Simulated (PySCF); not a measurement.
# C9H9 (SMILES C=C(C)c1cc[c]cc1) (doublet): what the fields show

```xyz
18

C    -1.7242   -1.0976    1.0965
C    -1.2356   -0.2335    0.2152
C    -2.1211    0.6074   -0.6561
C     0.2208   -0.0512    0.0479
C     0.7920    0.0240   -1.2190
C     2.1668    0.1855   -1.3665
C     2.9153    0.2820   -0.2311
C     2.4112    0.2270    1.0345
C     1.0373    0.0522    1.1710
H    -2.7848   -1.2332    1.2275
H    -1.0848   -1.7176    1.7016
H    -1.8095    1.6501   -0.6149
H    -2.0594    0.2827   -1.6942
H    -3.1572    0.5324   -0.3364
H     0.1778   -0.0656   -2.1030
H     2.6080    0.2289   -2.3510
H     3.0392    0.3168    1.9082
H     0.5994    0.0159    2.1583
```

Geometry: GFN2-xTB.

Method: PySCF 2.14.0, density-fitted response routines, UKS B3LYP, pcH-1 on C H, non-relativistic, mean-field spin-orbit, GIAO.

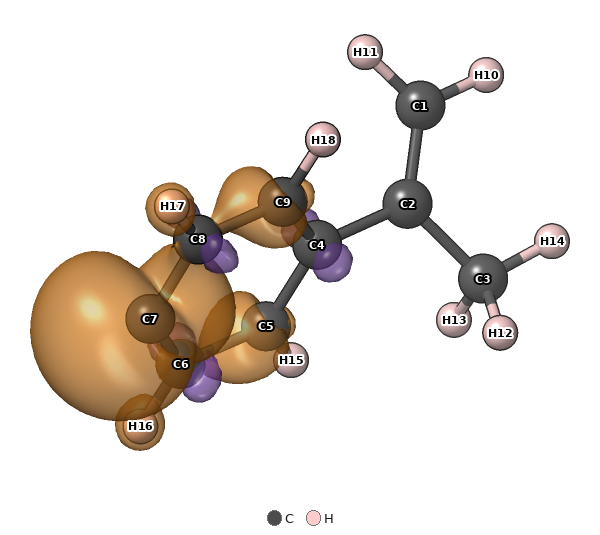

Figure 1. Isosurfaces of the spin density (α minus β) at +0.02 (orange) and −0.02 e/Å³ (purple), seen at a tilt.

**Describe the spin distribution.**

The unpaired spin (1 electron) lies mostly on C7 (about 0.8), in electrons by Hirshfeld's partition.

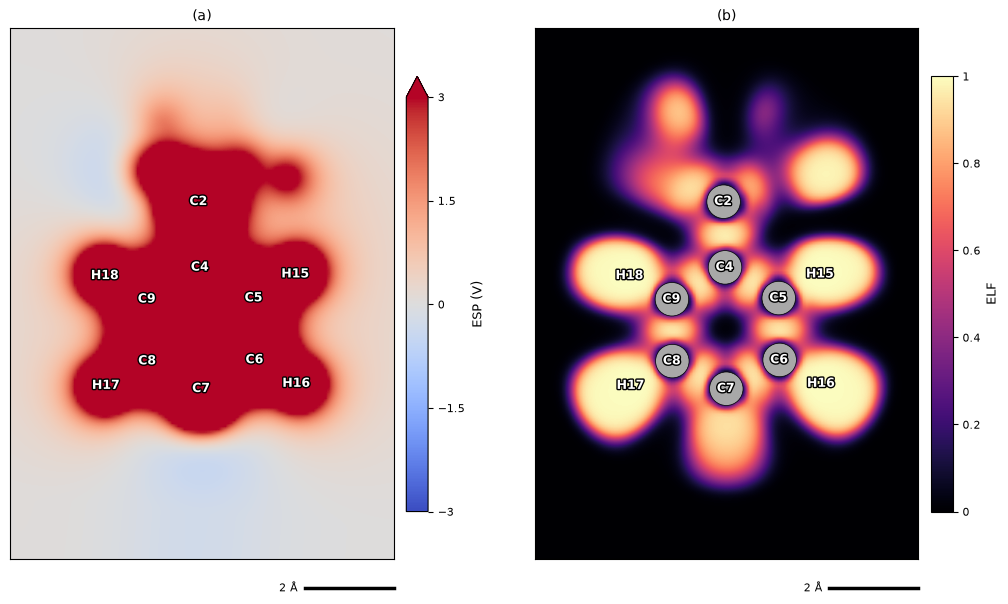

Figure 2. (a) electrostatic potential; (b) ELF on the plane of atoms C9, C8 and H17. Grey discs cover the atomic cores in the ELF map.

**Read the bonding off the picture.**

The section cuts through C and H sites.
C–H (1.08 Å): the ELF climbs to about 1 towards the hydrogen, as it does in any bond to H; a covalent bond by its length.
C–C (1.39 Å): the ELF peaks at about 0.95 between the atoms (localised, covalent bonding).
C–C (1.48 Å): the ELF peaks at about 0.95 between the atoms, as expected for a shared electron pair.
The ELF also peaks beside C7, away from the bonds: non-bonding electrons, paired or unpaired.
Outside the dense part of the molecule the potential is most negative (−0.4 V) near C7.

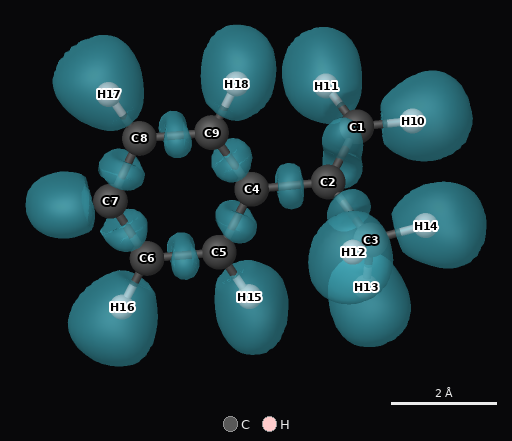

Figure 3. Isosurface of the ELF at 0.8 (cyan), seen at a tilt. Core shells and regions of very low density are left out.

**Identify the bonds, lone pairs and shells in this picture.**

The surface consists of nine regions between bonded C–C atoms (shared pairs), nine regions around hydrogen nuclei and one lobe on C, pointing away from the bonds (non-bonding electrons). Along the contacts the grid gives the following. C–C (1.33 Å): the ELF peaks at about 0.95 between the atoms; a short, multiple covalent bond.

The PySCF run behind this (18 atoms in its input) took 2.4 min (wall time) on one thread of AMD EPYC, with a peak memory of 1.1 GiB. The host was shared with other jobs, which can slow a run.
